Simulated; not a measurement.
# Te2W monolayer (1T): optical mode 4 Eu to Au single part against strain, fitted and tested on a withheld row

System: Te2W monolayer (1T), 1 W and 2 Te in the cell.

Method: DFT LDA, scalar-relativistic, plane waves, PAW; PAW set soft_1. Settings shared by all rows: cutoff 420 eV. The width is clamped, so the contraction across the strain that a free sheet shows is left out. These are harmonic frequencies at zero temperature: anharmonic shifts, linewidths and thermal expansion are left out. Spin-orbit coupling is left out, which can matter for the heavy elements here. The starting cell was built on a prototype and not taken from a measurement. The PAW files were made for PBE; the program adapts parts of them to the functional of the run, but their partial waves stay those of PBE, an approximation that was not tested in this session. Only the zone centre was solved, so an instability at another wavevector cannot show here.

Optical modes are counted from below at rest and tracked from member to member by their patterns, and modes that stay within 0.3 cm⁻¹ of each other stand once; the cell is clamped and the atoms are relaxed; all runs use 15×15×1 k points and Methfessel-Paxton smearing of 0.2 eV.

Results; the value marked ? is withheld:

```tsv
strain (%)	optical mode 4 Eu to Au single part (cm⁻¹)
-3	?
-2	154.92
-1	155.06
0	155.02
1	154.85
2	154.53
3	154.09
4	153.53
5	152.85
```

**Question.** What optical mode 4 Eu to Au single part should the row at strain = -3 % hold? Fit a suitable law to the other rows.

**Law.** A mode that keeps its pattern shifts smoothly with strain, linearly at first; a cubic holds the slope and its change. In symbols, ω = c0 + c1 x + c2 x² + c3 x³, x in %, with optical mode 4 Eu to Au single part in cm⁻¹.

**Fit.** Least squares on 8 rows gives c0 = 155.025, c1 = -0.10368, c2 = -0.074123 and c3 = 0.0015909.

```tsv
strain (%)	computed	fit	computed − fit
-2	154.92	154.923	-0.003
-1	155.06	155.053	0.007
0	155.02	155.025	-0.005
1	154.85	154.849	0.001
2	154.53	154.534	-0.004
3	154.09	154.090	0.000
4	153.53	153.526	0.004
5	152.85	152.852	-0.002
```

At zero strain the mode shifts by -0.104 cm⁻¹, or -0.0669 %, for each percent of strain.

**Prediction.** At strain = -3 % the law predicts 154.626 cm⁻¹. The computed value is 154.62 cm⁻¹, within one unit of its last digit of the prediction. The row lies beyond the fitted rows, so this is an extrapolation. The miss is of the size of the rounding of the printed values.

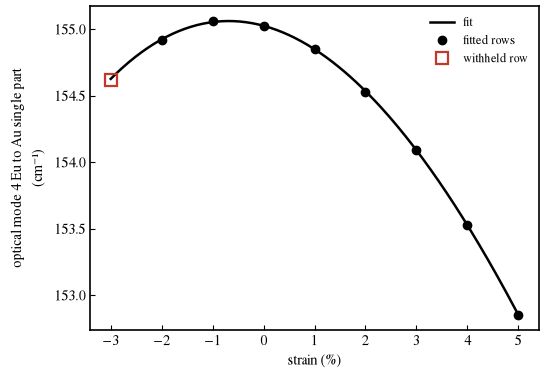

The rows, the fitted law and the withheld row.

Measured cost of this study's runs, whether or not they are used above (LDA, Te2W, 3 atoms, cutoff 420 eV), all on 4 threads of Arm Neoverse V2, shared host:

| run | k-mesh | runs | wall time |
| --- | --- | --- | --- |
| cell relaxation | 6×6×1 | 1 | 7.3 s |
| cell relaxation | 15×15×1 | 2 | 13 to 17 s each |
| DFPT phonons | 15×15×1 | 9 | 92 s to 2.3 min each |
| relaxation of atoms | 15×15×1 | 8 | 27 to 39 s each |

[Logs are printed without paths, hosts, clocks, repeated set-up lines and the standing remarks that a program may print on its own settings, such as how far it seeks lower states.]

[Hosts, paths, dates, database ids (printed as entryN), source tags and the programs' standing remarks are cut or masked in the printed files.]
